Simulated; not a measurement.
# Run report: TiH2Cl4, molecular dynamics (part 1 of 4)

TiH2Cl4, computed with RKS PBE-D4/def2-SVP.

It belongs to a series of runs on one base structure; here: dynamics from the highest image of the converged band. Figures and captions count atoms from 1; the log counts them from 0 in places.

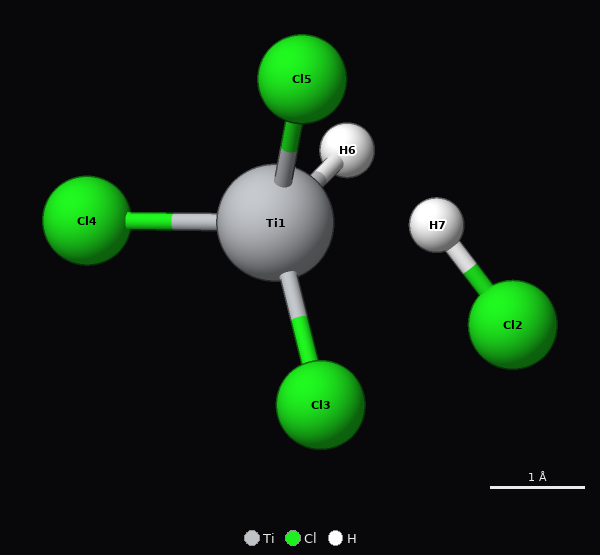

**Figure 1.** The structure as given in the input (ball-and-stick view, seen at a tilt; atoms are numbered from 1 in the order of the input). Sticks mark near contacts. Bond lengths as drawn: Cl–H 1.35 Å, Cl–Ti 2.16 to 2.18 Å and H–Ti 1.72 Å.

### Input file
```yaml
crystal:
  periodic: [false, false, false]
  atoms:
    - { symbol: Ti, position_ang: [-0.386209, -6.5e-05, -0.359626] }
    - { symbol: Cl, position_ang: [-0.188486, 0.000522, 2.997795] }
    - { symbol: Cl, position_ang: [1.754755, -0.000227, 0.058717] }
    - { symbol: Cl, position_ang: [-0.946637, 1.777962, -1.445944] }
    - { symbol: Cl, position_ang: [-0.946615, -1.777768, -1.446482] }
    - { symbol: H, position_ang: [-1.660925, -0.000447, 0.797545] }
    - { symbol: H, position_ang: [-1.117083, 2.1e-05, 2.012694] }
basis:
  gaussian: { orbitals: def2-SVP }
hamiltonian:
  xc: pbe
  dispersion: d4
md:
  timestep: 0.5
  n_steps: 200
  ensemble: nve
  temperature: 100.0
  initial_velocities: maxwell_boltzmann
  seed: 3574
```

Launch command:
```bash
dft run input.yaml --threads 4 --pin off --max-ram 5120MiB --backend cpu --events-out ev --progress --plain --runs-dir out
```

### What the program printed
```
Engine: dft, x86_64-unknown-linux-gnu
Functional definition: PBE
  parameter kappa = 0.804
  parameter beta = 0.06672455060314922
  exchange = pbe_x(kappa = kappa, mu = beta*pi^2/3)
  correlation = pbe_c(beta = beta)
1276 factors; their error is unknown
mean field evaluation 1: about -73197.3735 eV, gradient 1.9e1 eV
mean field evaluation 2: about -73193.4075 eV, gradient 4.0e1 eV
mean field evaluation 4: about -73197.8721 eV, gradient 1.6e1 eV
mean field evaluation 8: about -73198.4445 eV, gradient 2.0e-1 eV
mean field evaluation 16: about -73198.3832 eV, gradient 7.1e-4 eV
mean field -73198.38322392 eV, -2689.9909678328 hartree, gradient 5.4e-5 eV, S^2 0.000000; 0 other end points of the search recorded, 0 dependent functions left out
the calculation of the forces begins
reference -73198.38332396 eV, -2689.9909715094 hartree; 46, 46 occupied and 67, 67 virtual orbitals, 1276 factors
md step     0: t =     0.00 fs  T =   100.0 K  F+E_penalty+E_count = -73198.64766976 eV  E_kin = 0.064630 eV  conserved = -73198.58303976 eV  (30 SCF iters)
these checks for a lower state are left out or cut short: starts, cluster_reference, orbital_swaps, neighbouring_geometries, increment
1276 factors; their error is unknown
mean field -73198.38273718 eV, -2689.9909499456 hartree, gradient 2.1e-5 eV, S^2 0.000000; 0 other end points of the search recorded, 0 dependent functions left out
the calculation of the forces begins
reference -73198.38283723 eV, -2689.9909536224 hartree; 46, 46 occupied and 67, 67 virtual orbitals, 1276 factors
md step     1: t =     0.50 fs  T =    99.3 K  F+E_penalty+E_count = -73198.64719841 eV  E_kin = 0.064161 eV  conserved = -73198.58303730 eV  (32 SCF iters, 3 dispersion substeps)
[... from here on the SCF iterations and repeated set-up lines of each step are left out, up to the last step ...]
md step     2: t =     1.00 fs  T =    97.3 K  F+E_penalty+E_count = -73198.64590428 eV  E_kin = 0.062875 eV  conserved = -73198.58302933 eV  (32 SCF iters, 3 dispersion substeps)
md step     3: t =     1.50 fs  T =    94.2 K  F+E_penalty+E_count = -73198.64391204 eV  E_kin = 0.060895 eV  conserved = -73198.58301740 eV  (32 SCF iters, 3 dispersion substeps)
md step     4: t =     2.00 fs  T =    90.4 K  F+E_penalty+E_count = -73198.64141099 eV  E_kin = 0.058408 eV  conserved = -73198.58300315 eV  (32 SCF iters, 3 dispersion substeps)
md step     5: t =     2.50 fs  T =    86.1 K  F+E_penalty+E_count = -73198.63862776 eV  E_kin = 0.055639 eV  conserved = -73198.58298844 eV  (32 SCF iters, 3 dispersion substeps)
md step     6: t =     3.00 fs  T =    81.7 K  F+E_penalty+E_count = -73198.63579630 eV  E_kin = 0.052821 eV  conserved = -73198.58297507 eV  (32 SCF iters, 3 dispersion substeps)
md step     7: t =     3.50 fs  T =    77.6 K  F+E_penalty+E_count = -73198.63312930 eV  E_kin = 0.050165 eV  conserved = -73198.58296457 eV  (32 SCF iters, 3 dispersion substeps)
md step     8: t =     4.00 fs  T =    74.0 K  F+E_penalty+E_count = -73198.63079366 eV  E_kin = 0.047836 eV  conserved = -73198.58295808 eV  (26 SCF iters, 3 dispersion substeps)
md step     9: t =     4.50 fs  T =    71.1 K  F+E_penalty+E_count = -73198.62889206 eV  E_kin = 0.045936 eV  conserved = -73198.58295630 eV  (26 SCF iters, 3 dispersion substeps)
md step    10: t =     5.00 fs  T =    68.8 K  F+E_penalty+E_count = -73198.62745202 eV  E_kin = 0.044493 eV  conserved = -73198.58295939 eV  (26 SCF iters, 3 dispersion substeps)
md step    11: t =     5.50 fs  T =    67.2 K  F+E_penalty+E_count = -73198.62642361 eV  E_kin = 0.043457 eV  conserved = -73198.58296697 eV  (26 SCF iters, 3 dispersion substeps)
md step    12: t =     6.00 fs  T =    66.1 K  F+E_penalty+E_count = -73198.62568651 eV  E_kin = 0.042709 eV  conserved = -73198.58297798 eV  (26 SCF iters, 3 dispersion substeps)
md step    13: t =     6.50 fs  T =    65.1 K  F+E_penalty+E_count = -73198.62506729 eV  E_kin = 0.042076 eV  conserved = -73198.58299102 eV  (33 SCF iters, 3 dispersion substeps)
md step    14: t =     7.00 fs  T =    64.0 K  F+E_penalty+E_count = -73198.62436488 eV  E_kin = 0.041361 eV  conserved = -73198.58300359 eV  (33 SCF iters, 3 dispersion substeps)
md step    15: t =     7.50 fs  T =    62.5 K  F+E_penalty+E_count = -73198.62338582 eV  E_kin = 0.040372 eV  conserved = -73198.58301347 eV  (33 SCF iters, 3 dispersion substeps)
md step    16: t =     8.00 fs  T =    60.3 K  F+E_penalty+E_count = -73198.62198163 eV  E_kin = 0.038963 eV  conserved = -73198.58301832 eV  (33 SCF iters, 3 dispersion substeps)
md step    17: t =     8.50 fs  T =    57.4 K  F+E_penalty+E_count = -73198.62008496 eV  E_kin = 0.037069 eV  conserved = -73198.58301610 eV  (33 SCF iters, 3 dispersion substeps)
md step    18: t =     9.00 fs  T =    53.7 K  F+E_penalty+E_count = -73198.61773718 eV  E_kin = 0.034730 eV  conserved = -73198.58300677 eV  (33 SCF iters, 3 dispersion substeps)
md step    19: t =     9.50 fs  T =    49.7 K  F+E_penalty+E_count = -73198.61509479 eV  E_kin = 0.032104 eV  conserved = -73198.58299122 eV  (31 SCF iters, 3 dispersion substeps)
md step    20: t =    10.00 fs  T =    45.6 K  F+E_penalty+E_count = -73198.61241260 eV  E_kin = 0.029441 eV  conserved = -73198.58297184 eV  (33 SCF iters, 3 dispersion substeps)
md step    21: t =    10.50 fs  T =    41.8 K  F+E_penalty+E_count = -73198.61000048 eV  E_kin = 0.027048 eV  conserved = -73198.58295290 eV  (26 SCF iters, 3 dispersion substeps)
md step    22: t =    11.00 fs  T =    39.0 K  F+E_penalty+E_count = -73198.60815859 eV  E_kin = 0.025220 eV  conserved = -73198.58293887 eV  (26 SCF iters, 3 dispersion substeps)
md step    23: t =    11.50 fs  T =    37.4 K  F+E_penalty+E_count = -73198.60710794 eV  E_kin = 0.024175 eV  conserved = -73198.58293337 eV  (26 SCF iters, 3 dispersion substeps)
md step    24: t =    12.00 fs  T =    37.1 K  F+E_penalty+E_count = -73198.60693447 eV  E_kin = 0.023997 eV  conserved = -73198.58293784 eV  (26 SCF iters, 3 dispersion substeps)
md step    25: t =    12.50 fs  T =    38.1 K  F+E_penalty+E_count = -73198.60756505 eV  E_kin = 0.024613 eV  conserved = -73198.58295181 eV  (26 SCF iters, 3 dispersion substeps)
md step    26: t =    13.00 fs  T =    39.9 K  F+E_penalty+E_count = -73198.60878065 eV  E_kin = 0.025809 eV  conserved = -73198.58297164 eV  (26 SCF iters, 3 dispersion substeps)
md step    27: t =    13.50 fs  T =    42.2 K  F+E_penalty+E_count = -73198.61026749 eV  E_kin = 0.027275 eV  conserved = -73198.58299294 eV  (27 SCF iters, 3 dispersion substeps)
md step    28: t =    14.00 fs  T =    44.4 K  F+E_penalty+E_count = -73198.61168653 eV  E_kin = 0.028675 eV  conserved = -73198.58301120 eV  (33 SCF iters, 3 dispersion substeps)
md step    29: t =    14.50 fs  T =    46.0 K  F+E_penalty+E_count = -73198.61274401 eV  E_kin = 0.029721 eV  conserved = -73198.58302287 eV  (33 SCF iters, 3 dispersion substeps)
md step    30: t =    15.00 fs  T =    46.8 K  F+E_penalty+E_count = -73198.61324590 eV  E_kin = 0.030219 eV  conserved = -73198.58302660 eV  (33 SCF iters, 3 dispersion substeps)
md step    31: t =    15.50 fs  T =    46.6 K  F+E_penalty+E_count = -73198.61312406 eV  E_kin = 0.030102 eV  conserved = -73198.58302240 eV  (33 SCF iters, 3 dispersion substeps)
md step    32: t =    16.00 fs  T =    45.5 K  F+E_penalty+E_count = -73198.61243609 eV  E_kin = 0.029424 eV  conserved = -73198.58301194 eV  (33 SCF iters, 3 dispersion substeps)
md step    33: t =    16.50 fs  T =    43.9 K  F+E_penalty+E_count = -73198.61134131 eV  E_kin = 0.028344 eV  conserved = -73198.58299744 eV  (33 SCF iters, 3 dispersion substeps)
md step    34: t =    17.00 fs  T =    41.9 K  F+E_penalty+E_count = -73198.61006393 eV  E_kin = 0.027082 eV  conserved = -73198.58298168 eV  (27 SCF iters, 3 dispersion substeps)
md step    35: t =    17.50 fs  T =    40.0 K  F+E_penalty+E_count = -73198.60885010 eV  E_kin = 0.025883 eV  conserved = -73198.58296717 eV  (26 SCF iters, 3 dispersion substeps)
md step    36: t =    18.00 fs  T =    38.6 K  F+E_penalty+E_count = -73198.60792792 eV  E_kin = 0.024972 eV  conserved = -73198.58295606 eV  (26 SCF iters, 3 dispersion substeps)
md step    37: t =    18.50 fs  T =    37.9 K  F+E_penalty+E_count = -73198.60747379 eV  E_kin = 0.024524 eV  conserved = -73198.58294965 eV  (26 SCF iters, 3 dispersion substeps)
md step    38: t =    19.00 fs  T =    38.1 K  F+E_penalty+E_count = -73198.60758931 eV  E_kin = 0.024641 eV  conserved = -73198.58294875 eV  (26 SCF iters, 3 dispersion substeps)
md step    39: t =    19.50 fs  T =    39.2 K  F+E_penalty+E_count = -73198.60828862 eV  E_kin = 0.025335 eV  conserved = -73198.58295341 eV  (26 SCF iters, 3 dispersion substeps)
md step    40: t =    20.00 fs  T =    41.1 K  F+E_penalty+E_count = -73198.60949749 eV  E_kin = 0.026534 eV  conserved = -73198.58296300 eV  (26 SCF iters, 3 dispersion substeps)
md step    41: t =    20.50 fs  T =    43.5 K  F+E_penalty+E_count = -73198.61106364 eV  E_kin = 0.028087 eV  conserved = -73198.58297621 eV  (31 SCF iters, 3 dispersion substeps)
md step    42: t =    21.00 fs  T =    46.1 K  F+E_penalty+E_count = -73198.61277796 eV  E_kin = 0.029787 eV  conserved = -73198.58299115 eV  (33 SCF iters, 3 dispersion substeps)
md step    43: t =    21.50 fs  T =    48.6 K  F+E_penalty+E_count = -73198.61440601 eV  E_kin = 0.031400 eV  conserved = -73198.58300626 eV  (33 SCF iters, 3 dispersion substeps)
md step    44: t =    22.00 fs  T =    50.6 K  F+E_penalty+E_count = -73198.61572271 eV  E_kin = 0.032705 eV  conserved = -73198.58301734 eV  (33 SCF iters, 3 dispersion substeps)
md step    45: t =    22.50 fs  T =    51.9 K  F+E_penalty+E_count = -73198.61655790 eV  E_kin = 0.033535 eV  conserved = -73198.58302285 eV  (33 SCF iters, 3 dispersion substeps)
md step    46: t =    23.00 fs  T =    52.3 K  F+E_penalty+E_count = -73198.61682986 eV  E_kin = 0.033809 eV  conserved = -73198.58302098 eV  (33 SCF iters, 3 dispersion substeps)
md step    47: t =    23.50 fs  T =    51.9 K  F+E_penalty+E_count = -73198.61657192 eV  E_kin = 0.033560 eV  conserved = -73198.58301157 eV  (33 SCF iters, 3 dispersion substeps)
md step    48: t =    24.00 fs  T =    51.0 K  F+E_penalty+E_count = -73198.61593720 eV  E_kin = 0.032941 eV  conserved = -73198.58299627 eV  (33 SCF iters, 3 dispersion substeps)
md step    49: t =    24.50 fs  T =    49.8 K  F+E_penalty+E_count = -73198.61517618 eV  E_kin = 0.032199 eV  conserved = -73198.58297707 eV  (33 SCF iters, 3 dispersion substeps)
md step    50: t =    25.00 fs  T =    48.9 K  F+E_penalty+E_count = -73198.61459273 eV  E_kin = 0.031634 eV  conserved = -73198.58295859 eV  (26 SCF iters, 3 dispersion substeps)
md step    51: t =    25.50 fs  T =    48.8 K  F+E_penalty+E_count = -73198.61447767 eV  E_kin = 0.031533 eV  conserved = -73198.58294512 eV  (26 SCF iters, 3 dispersion substeps)
md step    52: t =    26.00 fs  T =    49.7 K  F+E_penalty+E_count = -73198.61504233 eV  E_kin = 0.032102 eV  conserved = -73198.58293996 eV  (26 SCF iters, 3 dispersion substeps)
md step    53: t =    26.50 fs  T =    51.7 K  F+E_penalty+E_count = -73198.61636776 eV  E_kin = 0.033423 eV  conserved = -73198.58294435 eV  (26 SCF iters, 3 dispersion substeps)
md step    54: t =    27.00 fs  T =    54.8 K  F+E_penalty+E_count = -73198.61838511 eV  E_kin = 0.035428 eV  conserved = -73198.58295699 eV  (26 SCF iters, 3 dispersion substeps)
md step    55: t =    27.50 fs  T =    58.7 K  F+E_penalty+E_count = -73198.62089378 eV  E_kin = 0.037919 eV  conserved = -73198.58297504 eV  (26 SCF iters, 3 dispersion substeps)
md step    56: t =    28.00 fs  T =    62.8 K  F+E_penalty+E_count = -73198.62360889 eV  E_kin = 0.040615 eV  conserved = -73198.58299417 eV  (33 SCF iters, 3 dispersion substeps)
md step    57: t =    28.50 fs  T =    66.9 K  F+E_penalty+E_count = -73198.62622598 eV  E_kin = 0.043216 eV  conserved = -73198.58301029 eV  (33 SCF iters, 3 dispersion substeps)
md step    58: t =    29.00 fs  T =    70.3 K  F+E_penalty+E_count = -73198.62848310 eV  E_kin = 0.045462 eV  conserved = -73198.58302089 eV  (33 SCF iters, 3 dispersion substeps)
md step    59: t =    29.50 fs  T =    73.0 K  F+E_penalty+E_count = -73198.63020447 eV  E_kin = 0.047180 eV  conserved = -73198.58302463 eV  (33 SCF iters, 3 dispersion substeps)
md step    60: t =    30.00 fs  T =    74.7 K  F+E_penalty+E_count = -73198.63132121 eV  E_kin = 0.048299 eV  conserved = -73198.58302185 eV  (33 SCF iters, 3 dispersion substeps)
md step    61: t =    30.50 fs  T =    75.6 K  F+E_penalty+E_count = -73198.63186749 eV  E_kin = 0.048853 eV  conserved = -73198.58301400 eV  (33 SCF iters, 3 dispersion substeps)
md step    62: t =    31.00 fs  T =    75.7 K  F+E_penalty+E_count = -73198.63195876 eV  E_kin = 0.048956 eV  conserved = -73198.58300317 eV  (31 SCF iters, 3 dispersion substeps)
md step    63: t =    31.50 fs  T =    75.5 K  F+E_penalty+E_count = -73198.63175947 eV  E_kin = 0.048769 eV  conserved = -73198.58299080 eV  (33 SCF iters, 3 dispersion substeps)
md step    64: t =    32.00 fs  T =    75.0 K  F+E_penalty+E_count = -73198.63145199 eV  E_kin = 0.048472 eV  conserved = -73198.58298018 eV  (33 SCF iters, 3 dispersion substeps)
md step    65: t =    32.50 fs  T =    74.6 K  F+E_penalty+E_count = -73198.63120204 eV  E_kin = 0.048230 eV  conserved = -73198.58297209 eV  (33 SCF iters, 3 dispersion substeps)
md step    66: t =    33.00 fs  T =    74.5 K  F+E_penalty+E_count = -73198.63113749 eV  E_kin = 0.048170 eV  conserved = -73198.58296753 eV  (33 SCF iters, 3 dispersion substeps)
md step    67: t =    33.50 fs  T =    74.8 K  F+E_penalty+E_count = -73198.63133173 eV  E_kin = 0.048365 eV  conserved = -73198.58296686 eV  (33 SCF iters, 3 dispersion substeps)
md step    68: t =    34.00 fs  T =    75.5 K  F+E_penalty+E_count = -73198.63179628 eV  E_kin = 0.048826 eV  conserved = -73198.58297030 eV  (33 SCF iters, 3 dispersion substeps)
md step    69: t =    34.50 fs  T =    76.6 K  F+E_penalty+E_count = -73198.63247932 eV  E_kin = 0.049503 eV  conserved = -73198.58297680 eV  (33 SCF iters, 3 dispersion substeps)
md step    70: t =    35.00 fs  T =    77.8 K  F+E_penalty+E_count = -73198.63327446 eV  E_kin = 0.050288 eV  conserved = -73198.58298632 eV  (33 SCF iters, 3 dispersion substeps)
md step    71: t =    35.50 fs  T =    79.0 K  F+E_penalty+E_count = -73198.63403069 eV  E_kin = 0.051033 eV  conserved = -73198.58299748 eV  (33 SCF iters, 3 dispersion substeps)
md step    72: t =    36.00 fs  T =    79.8 K  F+E_penalty+E_count = -73198.63457102 eV  E_kin = 0.051562 eV  conserved = -73198.58300869 eV  (33 SCF iters, 3 dispersion substeps)
md step    73: t =    36.50 fs  T =    80.0 K  F+E_penalty+E_count = -73198.63471490 eV  E_kin = 0.051696 eV  conserved = -73198.58301899 eV  (33 SCF iters, 3 dispersion substeps)
md step    74: t =    37.00 fs  T =    79.3 K  F+E_penalty+E_count = -73198.63430074 eV  E_kin = 0.051274 eV  conserved = -73198.58302655 eV  (33 SCF iters, 3 dispersion substeps)
md step    75: t =    37.50 fs  T =    77.6 K  F+E_penalty+E_count = -73198.63321226 eV  E_kin = 0.050182 eV  conserved = -73198.58303064 eV  (32 SCF iters, 3 dispersion substeps)
md step    76: t =    38.00 fs  T =    74.8 K  F+E_penalty+E_count = -73198.63139760 eV  E_kin = 0.048368 eV  conserved = -73198.58302916 eV  (32 SCF iters, 3 dispersion substeps)
md step    77: t =    38.50 fs  T =    71.0 K  F+E_penalty+E_count = -73198.62888768 eV  E_kin = 0.045866 eV  conserved = -73198.58302206 eV  (32 SCF iters, 3 dispersion substeps)
md step    78: t =    39.00 fs  T =    66.2 K  F+E_penalty+E_count = -73198.62579922 eV  E_kin = 0.042789 eV  conserved = -73198.58301006 eV  (32 SCF iters, 3 dispersion substeps)
md step    79: t =    39.50 fs  T =    60.9 K  F+E_penalty+E_count = -73198.62232546 eV  E_kin = 0.039331 eV  conserved = -73198.58299466 eV  (33 SCF iters, 3 dispersion substeps)
md step    80: t =    40.00 fs  T =    55.3 K  F+E_penalty+E_count = -73198.61871231 eV  E_kin = 0.035734 eV  conserved = -73198.58297813 eV  (32 SCF iters, 3 dispersion substeps)
md step    81: t =    40.50 fs  T =    49.9 K  F+E_penalty+E_count = -73198.61522215 eV  E_kin = 0.032259 eV  conserved = -73198.58296319 eV  (26 SCF iters, 3 dispersion substeps)
md step    82: t =    41.00 fs  T =    45.1 K  F+E_penalty+E_count = -73198.61209143 eV  E_kin = 0.029139 eV  conserved = -73198.58295235 eV  (31 SCF iters, 3 dispersion substeps)
md step    83: t =    41.50 fs  T =    41.1 K  F+E_penalty+E_count = -73198.60949157 eV  E_kin = 0.026544 eV  conserved = -73198.58294760 eV  (26 SCF iters, 3 dispersion substeps)
md step    84: t =    42.00 fs  T =    38.0 K  F+E_penalty+E_count = -73198.60749994 eV  E_kin = 0.024552 eV  conserved = -73198.58294829 eV  (26 SCF iters, 3 dispersion substeps)
md step    85: t =    42.50 fs  T =    35.8 K  F+E_penalty+E_count = -73198.60609604 eV  E_kin = 0.023141 eV  conserved = -73198.58295534 eV  (26 SCF iters, 3 dispersion substeps)
md step    86: t =    43.00 fs  T =    34.4 K  F+E_penalty+E_count = -73198.60516860 eV  E_kin = 0.022203 eV  conserved = -73198.58296604 eV  (26 SCF iters, 3 dispersion substeps)
md step    87: t =    43.50 fs  T =    33.4 K  F+E_penalty+E_count = -73198.60454864 eV  E_kin = 0.021571 eV  conserved = -73198.58297789 eV  (26 SCF iters, 3 dispersion substeps)
md step    88: t =    44.00 fs  T =    32.6 K  F+E_penalty+E_count = -73198.60404759 eV  E_kin = 0.021059 eV  conserved = -73198.58298842 eV  (32 SCF iters, 3 dispersion substeps)
md step    89: t =    44.50 fs  T =    31.7 K  F+E_penalty+E_count = -73198.60349619 eV  E_kin = 0.020500 eV  conserved = -73198.58299571 eV  (32 SCF iters, 3 dispersion substeps)
md step    90: t =    45.00 fs  T =    30.6 K  F+E_penalty+E_count = -73198.60277513 eV  E_kin = 0.019776 eV  conserved = -73198.58299867 eV  (32 SCF iters, 3 dispersion substeps)
md step    91: t =    45.50 fs  T =    29.1 K  F+E_penalty+E_count = -73198.60183283 eV  E_kin = 0.018836 eV  conserved = -73198.58299710 eV  (32 SCF iters, 3 dispersion substeps)
md step    92: t =    46.00 fs  T =    27.4 K  F+E_penalty+E_count = -73198.60068904 eV  E_kin = 0.017697 eV  conserved = -73198.58299156 eV  (32 SCF iters, 3 dispersion substeps)
md step    93: t =    46.50 fs  T =    25.4 K  F+E_penalty+E_count = -73198.59942641 eV  E_kin = 0.016443 eV  conserved = -73198.58298326 eV  (26 SCF iters, 3 dispersion substeps)
md step    94: t =    47.00 fs  T =    23.5 K  F+E_penalty+E_count = -73198.59817295 eV  E_kin = 0.015199 eV  conserved = -73198.58297355 eV  (26 SCF iters, 3 dispersion substeps)
md step    95: t =    47.50 fs  T =    21.8 K  F+E_penalty+E_count = -73198.59708000 eV  E_kin = 0.014116 eV  conserved = -73198.58296368 eV  (26 SCF iters, 3 dispersion substeps)
md step    96: t =    48.00 fs  T =    20.6 K  F+E_penalty+E_count = -73198.59629991 eV  E_kin = 0.013345 eV  conserved = -73198.58295538 eV  (26 SCF iters, 3 dispersion substeps)
md step    97: t =    48.50 fs  T =    20.1 K  F+E_penalty+E_count = -73198.59596351 eV  E_kin = 0.013014 eV  conserved = -73198.58294957 eV  (26 SCF iters, 3 dispersion substeps)
md step    98: t =    49.00 fs  T =    20.4 K  F+E_penalty+E_count = -73198.59616314 eV  E_kin = 0.013216 eV  conserved = -73198.58294695 eV  (26 SCF iters, 3 dispersion substeps)
md step    99: t =    49.50 fs  T =    21.6 K  F+E_penalty+E_count = -73198.59694006 eV  E_kin = 0.013992 eV  conserved = -73198.58294797 eV  (26 SCF iters, 3 dispersion substeps)
```

The PBE-D4/def2-SVP dynamics run behind this (7 atoms in its input) took 2.4 min on 4 threads of Intel Xeon 6975P-C (Granite Rapids), with a peak memory of 0.21 GiB. The host was shared, so the time is rough. The program was a development build.
